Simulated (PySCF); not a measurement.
# CH₁₀AsNSi₂: what the fields show

Input

```
{"job": {"kind": "uv", "xc": "CAM-B3LYP", "basis": "def2-SVPD", "nstates": 8, "ntriplets": 3}, "charge": 0, "multiplicity": 1}
C     -2.512049    -0.475547    -0.111659
N     -1.692688     0.708983    -0.048053
Si    -0.123382     0.769470    -0.760356
Si     1.423473    -0.798643     0.005922
As     3.666190    -0.148386    -0.068130
H     -2.217485    -1.237101     0.620950
H     -3.558780    -0.218218     0.060315
H     -2.421390    -0.908527    -1.105745
H     -1.828641     1.201151     0.821830
H     -0.374098     0.617896    -2.202683
H      0.289034     2.151715    -0.481452
H      1.152092    -1.214958     1.401453
H      1.329028    -2.076826    -0.733271
H      3.507271     0.435653    -1.443630
H      3.357011     1.201328     0.516941
```

Command:

```sh
OMP_NUM_THREADS=1 python probes_run.py task.json out
```

Geometry: GFN2-xTB.

Theory: CAM-B3LYP/def2-SVPD, SCF density, gas phase (PySCF).

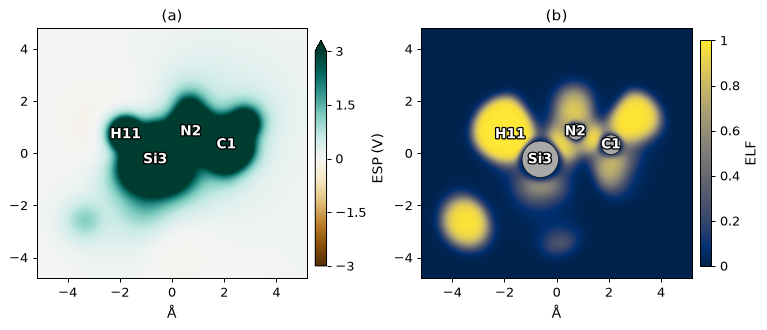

Figure 1. (a) molecular electrostatic potential; (b) electron localisation function on the plane of atoms N2, Si3 and H11. Grey discs cover the atomic cores in the ELF map.

**What do the fields say about this system?**

- The section cuts through C, N, Si and H sites.
- C–N (1.44 Å): the ELF peaks at about 0.95 between the atoms; a shared electron pair.
- Si–N (1.72 Å): the ELF peaks at about 0.95 between the atoms; a polar covalent bond.
- Si–H (1.47 Å): the ELF climbs to about 1 towards the hydrogen, as it does in any bond to H.
- The potential has no marked negative region in this plane.

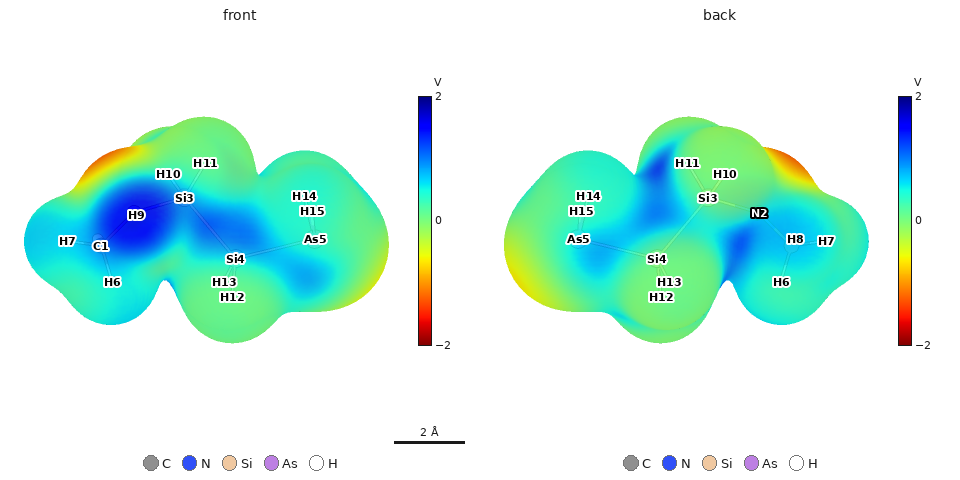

Figure 2. The electrostatic potential painted on the density surface at 0.002 e/bohr³, seen from the front and from behind; the colour scale runs from red (negative) to blue (positive).

**Describe the electrostatic potential map.**

The most negative region (about −1.1 V) lies over N2, the most positive (about +1.6 V) over H9. N2 is a likely acceptor of a hydrogen bond.

**How polar is the molecule by this calculation?**

Its dipole moment is 1.21 D.

The TDDFT CAM-B3LYP/def2-SVPD run behind this (15 atoms in its input) took 2.2 min on one thread of Intel Xeon at 2.5 GHz, with a peak memory of 0.95 GiB. The host was shared with other jobs.
